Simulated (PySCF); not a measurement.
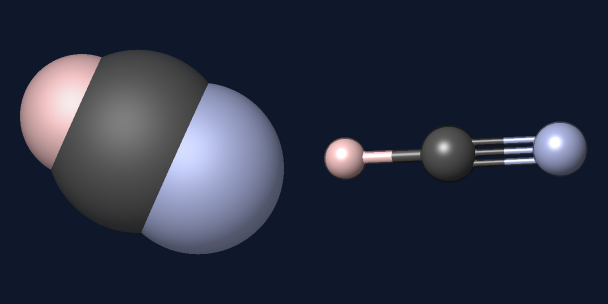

Two views of one molecule. Colours: carbon dark grey, nitrogen light blue, hydrogen pink.

Identify the structure.

Formula CHN. Its SMILES string is `C#N`. Among its groups: nitrile. The point group is C∞v. All atoms lie on one line. Coordination: 1 C linear.

More results for the same structure follow; atom numbers are the same in all pictures, views and colours differ. The geometry was computed by an optimisation with B3LYP/def2-TZVP.

### Bond orders

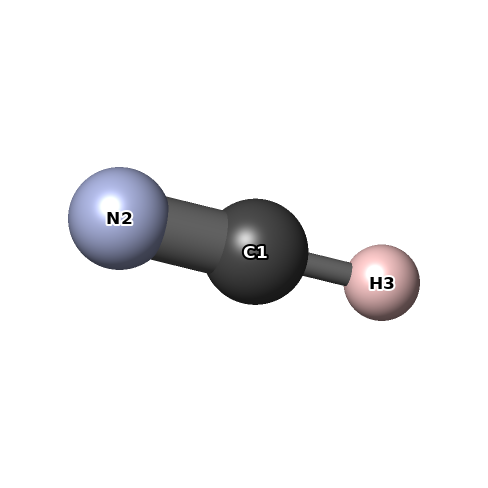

The thickness of each stick grows with its Mayer bond order. Level of theory: B3LYP/def2-TZVP (PySCF 2.14.0).

List the Mayer bond orders of C1–N2, C1–H3.

| bond | Mayer order | length (Å) |
| --- | --- | --- |
| C1–N2 | 3.08 | 1.146 |
| C1–H3 | 0.93 | 1.067 |

### Vibrations

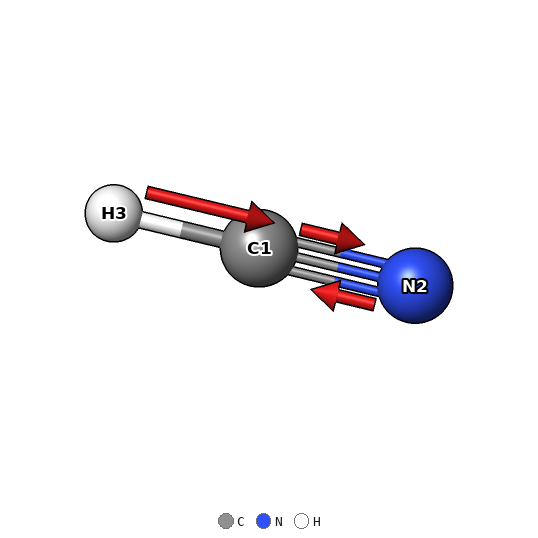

The arrows show one normal mode. Harmonic vibrations computed with RKS-based B3LYP, C def2-TZVP, N def2-TZVP, H def2-TZVP; non-relativistic; density fitting (PySCF 2.14.0) at a stationary point of the same level.

> What kind of motion is it?

Mostly C–N stretching.

> Estimate its harmonic wavenumber.

2204 cm⁻¹, symmetry σ+ in C∞v, infrared intensity 1.5 km/mol; it is mode 3 of 4 counted from the lowest.

### Electronic properties

Properties computed with RKS-based B3LYP, C def2-TZVP, N def2-TZVP, H def2-TZVP; non-relativistic; density fitting (PySCF 2.14.0).

> What is the dipole moment?

3.03 D.

> Estimate the HOMO–LUMO gap.

10.15 eV.

> What is the mean static polarisability?

15.0 bohr³.

> What is the ideal-gas entropy at 298 K (rigid rotor, harmonic)?

201.2 J/(mol K).

Time and hardware: the PySCF run behind this (3 atoms in its input) took 6.5 s on 2 threads of Arm Neoverse V1. The host was shared, so the time is rough.
